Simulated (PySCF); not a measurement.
Run report: GaHCl (charge +1), geometry relaxation

System: GaHCl, charge +1.
Method: PBE0-D3(BJ)/def2-TZVPD geometry optimisation, gas phase (PySCF 2.14.0).

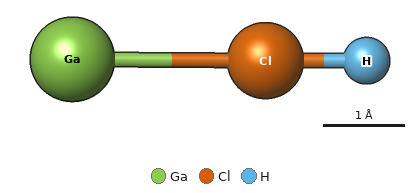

Fig. 1: The structure as given in the input (ball-and-stick view, seen on its broad side). Sticks mark near contacts. Bond lengths as drawn: Cl–Ga 2.43 Å and Cl–H 1.27 Å.

### Input file
```
{"job": {"xc": "PBE0", "basis": "def2-TZVPD", "d3": "d3bj", "grid": 3, "kind": "geom", "shake": 0.01}, "charge": 1, "multiplicity": 1, "parts": [{"atoms": "0-0", "charge": 1, "multiplicity": 1}, {"atoms": "1-2", "charge": 0, "multiplicity": 1}]}
Ga    -0.152144    -0.044672     0.043357
Cl    -0.238010     0.904027     2.275565
H     -0.284287     1.394393     3.447185
```

The first line tells a small driver script what to run in PySCF; the rest is the geometry in Å.

Machine: 1 CPU thread, shared host.

Launched with:
```bash
OMP_NUM_THREADS=1 python <driver script> task.json out
```

### What the program printed
```
step   0  E = -2385.00295735  max force = 0.019587
step   1  E = -2385.00819221  max force = 0.011332
step   2  E = -2385.00859697  max force = 0.005744
step   3  E = -2385.00919969  max force = 0.004045
step   4  E = -2385.00935456  max force = 0.002195
step   5  E = -2385.00938887  max force = 0.000331
step   6  E = -2385.00939381  max force = 0.000510
step   7  E = -2385.00942469  max force = 0.001320
step   8  E = -2385.00947327  max force = 0.001052
step   9  E = -2385.00953915  max force = 0.001389
step  10  E = -2385.00963857  max force = 0.001792
step  11  E = -2385.00978880  max force = 0.002269
step  12  E = -2385.01001423  max force = 0.002822
step  13  E = -2385.01034723  max force = 0.003443
step  14  E = -2385.01082744  max force = 0.004095
step  15  E = -2385.01149487  max force = 0.004718
step  16  E = -2385.01237772  max force = 0.005215
step  17  E = -2385.01347143  max force = 0.005448
step  18  E = -2385.01471415  max force = 0.005272
step  19  E = -2385.01597165  max force = 0.004607
step  20  E = -2385.01810608  max force = 0.002492
step  21  E = -2385.01811887  max force = 0.001385
step  22  E = -2385.01836792  max force = 0.000637
step  23  E = -2385.01838951  max force = 0.000532
step  24  E = -2385.01839391  max force = 0.000379
step  25  E = -2385.01839775  max force = 0.000238
optimisation converged
```

### Trajectory as extended XYZ (Å, eV, eV/Å), 26 frames, from step=0 to step=25
```
3
Properties=species:S:1:pos:R:3:forces:R:3 step=0 energy=-64899.23613
Ga   -0.1521   -0.0447    0.0434    0.0385  -0.4293  -1.0072
Cl   -0.2380    0.9040    2.2756   -0.0037   0.0638   0.1271
H    -0.2843    1.3944    3.4472   -0.0349   0.3655   0.8802
3
Properties=species:S:1:pos:R:3:forces:R:3 step=1 energy=-64899.37858
Ga   -0.1472   -0.1014   -0.0892    0.0111  -0.1306  -0.3014
Cl   -0.2397    0.9268    2.3251   -0.0220   0.2524   0.5827
H    -0.2875    1.4283    3.5303    0.0108  -0.1218  -0.2814
3
Properties=species:S:1:pos:R:3:forces:R:3 step=2 energy=-64899.38959
Ga   -0.1467   -0.1084   -0.1053    0.0089  -0.1064  -0.2434
Cl   -0.2401    0.9328    2.3373   -0.0105   0.1335   0.2954
H    -0.2876    1.4293    3.5341    0.0016  -0.0271  -0.0520
3
Properties=species:S:1:pos:R:3:forces:R:3 step=3 energy=-64899.40599
Ga   -0.1452   -0.1326   -0.1600    0.0035  -0.0458  -0.0968
Cl   -0.2409    0.9495    2.3690    0.0059  -0.0309  -0.1112
H    -0.2884    1.4369    3.5572   -0.0093   0.0767   0.2080
3
Properties=species:S:1:pos:R:3:forces:R:3 step=4 energy=-64899.41021
Ga   -0.1440   -0.1479   -0.1928    0.0013  -0.0204  -0.0335
Cl   -0.2411    0.9590    2.3834    0.0048  -0.0139  -0.0793
H    -0.2893    1.4427    3.5756   -0.0061   0.0342   0.1129
3
Properties=species:S:1:pos:R:3:forces:R:3 step=5 energy=-64899.41114
Ga   -0.1428   -0.1583   -0.2122   -0.0001  -0.0083  -0.0012
Cl   -0.2411    0.9666    2.3905    0.0027   0.0169  -0.0158
H    -0.2906    1.4454    3.5878   -0.0026  -0.0086   0.0170
3
Properties=species:S:1:pos:R:3:forces:R:3 step=6 energy=-64899.41128
Ga   -0.1421   -0.1621   -0.2166   -0.0005  -0.0065   0.0070
Cl   -0.2409    0.9712    2.3914    0.0028   0.0262  -0.0053
H    -0.2915    1.4447    3.5913   -0.0022  -0.0197  -0.0017
3
Properties=species:S:1:pos:R:3:forces:R:3 step=7 energy=-64899.41212
Ga   -0.1382   -0.1811   -0.2315   -0.0030  -0.0031   0.0381
Cl   -0.2394    0.9978    2.3915    0.0044   0.0679   0.0261
H    -0.2968    1.4370    3.6061   -0.0015  -0.0648  -0.0642
3
Properties=species:S:1:pos:R:3:forces:R:3 step=8 energy=-64899.41344
Ga   -0.1385   -0.1835   -0.2263   -0.0035  -0.0085   0.0366
Cl   -0.2382    1.0078    2.3873    0.0099   0.0541  -0.0541
H    -0.2978    1.4295    3.6051   -0.0064  -0.0456   0.0175
3
Properties=species:S:1:pos:R:3:forces:R:3 step=9 energy=-64899.41523
Ga   -0.1389   -0.1872   -0.2215   -0.0043  -0.0141   0.0371
Cl   -0.2366    1.0200    2.3815    0.0121   0.0714  -0.0571
H    -0.2990    1.4209    3.6062   -0.0078  -0.0574   0.0200
3
Properties=species:S:1:pos:R:3:forces:R:3 step=10 energy=-64899.41794
Ga   -0.1395   -0.1918   -0.2160   -0.0052  -0.0204   0.0386
Cl   -0.2345    1.0353    2.3746    0.0148   0.0921  -0.0613
H    -0.3004    1.4102    3.6075   -0.0095  -0.0717   0.0227
3
Properties=species:S:1:pos:R:3:forces:R:3 step=11 energy=-64899.42202
Ga   -0.1405   -0.1974   -0.2092   -0.0064  -0.0276   0.0411
Cl   -0.2318    1.0544    2.3666    0.0180   0.1167  -0.0663
H    -0.3021    1.3967    3.6087   -0.0116  -0.0891   0.0252
3
Properties=species:S:1:pos:R:3:forces:R:3 step=12 energy=-64899.42816
Ga   -0.1419   -0.2041   -0.2008   -0.0079  -0.0355   0.0449
Cl   -0.2285    1.0781    2.3573    0.0218   0.1451  -0.0716
H    -0.3040    1.3797    3.6097   -0.0139  -0.1096   0.0267
3
Properties=species:S:1:pos:R:3:forces:R:3 step=13 energy=-64899.43722
Ga   -0.1438   -0.2118   -0.1901   -0.0095  -0.0438   0.0499
Cl   -0.2245    1.1073    2.3466    0.0259   0.1770  -0.0762
H    -0.3062    1.3582    3.6097   -0.0164  -0.1332   0.0263
3
Properties=species:S:1:pos:R:3:forces:R:3 step=14 energy=-64899.45029
Ga   -0.1462   -0.2203   -0.1763   -0.0111  -0.0520   0.0560
Cl   -0.2195    1.1427    2.3345    0.0298   0.2106  -0.0787
H    -0.3087    1.3313    3.6079   -0.0187  -0.1586   0.0227
3
Properties=species:S:1:pos:R:3:forces:R:3 step=15 energy=-64899.46845
Ga   -0.1492   -0.2291   -0.1583   -0.0125  -0.0592   0.0627
Cl   -0.2137    1.1850    2.3213    0.0331   0.2426  -0.0774
H    -0.3115    1.2979    3.6031   -0.0206  -0.1834   0.0146
3
Properties=species:S:1:pos:R:3:forces:R:3 step=16 energy=-64899.49247
Ga   -0.1527   -0.2379   -0.1350   -0.0134  -0.0643   0.0696
Cl   -0.2071    1.2344    2.3077    0.0350   0.2681  -0.0709
H    -0.3147    1.2572    3.5934   -0.0215  -0.2039   0.0013
3
Properties=species:S:1:pos:R:3:forces:R:3 step=17 energy=-64899.52223
Ga   -0.1566   -0.2459   -0.1053   -0.0137  -0.0656   0.0757
Cl   -0.1998    1.2907    2.2946    0.0347   0.2801  -0.0593
H    -0.3180    1.2090    3.5769   -0.0210  -0.2146  -0.0164
3
Properties=species:S:1:pos:R:3:forces:R:3 step=18 energy=-64899.55605
Ga   -0.1607   -0.2525   -0.0685   -0.0133  -0.0612   0.0796
Cl   -0.1922    1.3523    2.2831    0.0321   0.2711  -0.0440
H    -0.3215    1.1540    3.5515   -0.0188  -0.2099  -0.0356
3
Properties=species:S:1:pos:R:3:forces:R:3 step=19 energy=-64899.59027
Ga   -0.1649   -0.2568   -0.0250   -0.0119  -0.0500   0.0794
Cl   -0.1848    1.4163    2.2749    0.0272   0.2369  -0.0289
H    -0.3247    1.0943    3.5162   -0.0152  -0.1869  -0.0505
3
Properties=species:S:1:pos:R:3:forces:R:3 step=20 energy=-64899.64835
Ga   -0.1830   -0.2404    0.2087    0.0060   0.0588   0.0028
Cl   -0.1604    1.6690    2.2991   -0.0084  -0.1281  -0.0644
H    -0.3311    0.8252    3.2584    0.0023   0.0693   0.0616
3
Properties=species:S:1:pos:R:3:forces:R:3 step=21 energy=-64899.64870
Ga   -0.1750   -0.2544    0.0980   -0.0048  -0.0042   0.0511
Cl   -0.1695    1.5607    2.2724    0.0081   0.0712  -0.0083
H    -0.3299    0.9475    3.3957   -0.0033  -0.0670  -0.0427
3
Properties=species:S:1:pos:R:3:forces:R:3 step=22 energy=-64899.65547
Ga   -0.1782   -0.2496    0.1414   -0.0012   0.0148   0.0327
Cl   -0.1656    1.6030    2.2781    0.0017   0.0027  -0.0188
H    -0.3307    0.9004    3.3467   -0.0005  -0.0175  -0.0139
3
Properties=species:S:1:pos:R:3:forces:R:3 step=23 energy=-64899.65606
Ga   -0.1798   -0.2460    0.1646    0.0007   0.0211   0.0184
Cl   -0.1638    1.6220    2.2810   -0.0011  -0.0273  -0.0244
H    -0.3308    0.8778    3.3206    0.0004   0.0062   0.0060
3
Properties=species:S:1:pos:R:3:forces:R:3 step=24 energy=-64899.65618
Ga   -0.1795   -0.2461    0.1614    0.0002   0.0165   0.0180
Cl   -0.1642    1.6173    2.2792   -0.0004  -0.0172  -0.0195
H    -0.3307    0.8825    3.3256    0.0002   0.0008   0.0015
3
Properties=species:S:1:pos:R:3:forces:R:3 step=25 energy=-64899.65629
Ga   -0.1795   -0.2451    0.1625    0.0000   0.0093   0.0123
Cl   -0.1644    1.6142    2.2767   -0.0001  -0.0075  -0.0113
H    -0.3306    0.8846    3.3269    0.0001  -0.0018  -0.0009
```

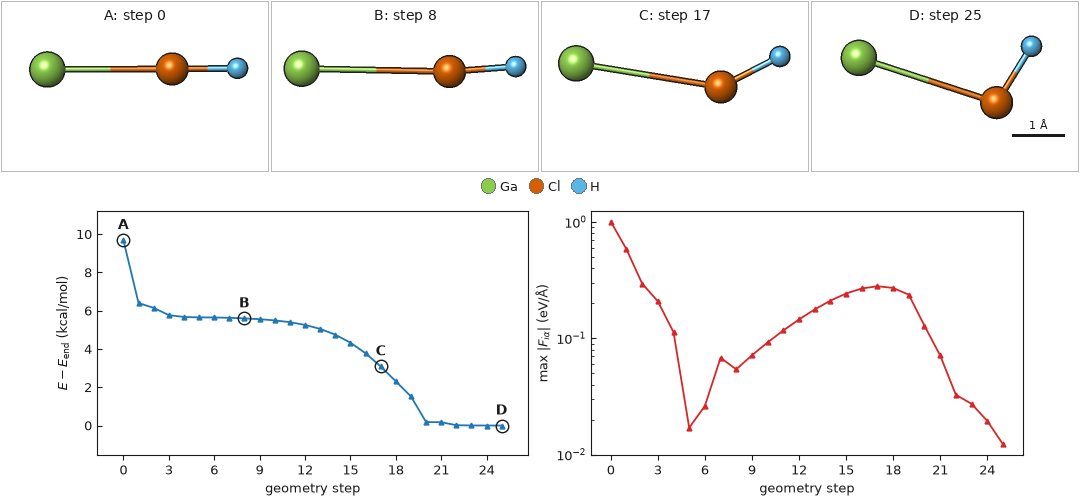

Fig. 2: Frames of the relaxation (ball-and-stick view, seen at a tilt) above the curves, on which the letters mark them (steps are counted from 0).

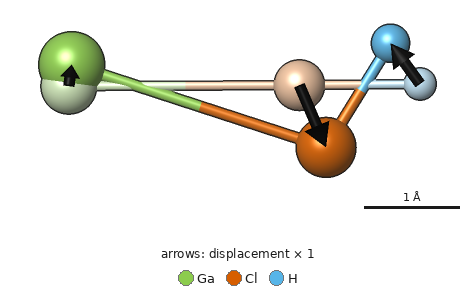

Fig. 3: Start (faint) and end (solid) with the displacements as black arrows, at true length (ball-and-stick view, seen at a tilt). The two geometries are laid on each other by the best rigid fit. The energy falls by 9.69 kcal/mol in 25 geometry steps. The largest force component goes from 1 to 0.012 eV/Å. The largest move after the best rigid fit is that of Cl2, 0.71 Å. Largest moves by element: Cl 0.71 Å, H 0.53 Å, Ga 0.23 Å. Among the contacts that change: Ga1–Cl2 2.427 → 2.815 Å, Cl2–H3 1.271 → 1.290 Å. Among the angles that change: Ga1–Cl2–H3 179.7° → 103.7°. (Atoms are counted from 1 in the order of the input.)

### Key numbers

| quantity | value |
| --- | --- |
| outcome | converged |
| total energy | −2385.018398 hartree |
| point group | Cs |
| wall time | 2.2 min |
| peak memory | 0.47 GiB |

Hardware: one thread of Arm Neoverse N1. The machine was shared with other jobs.
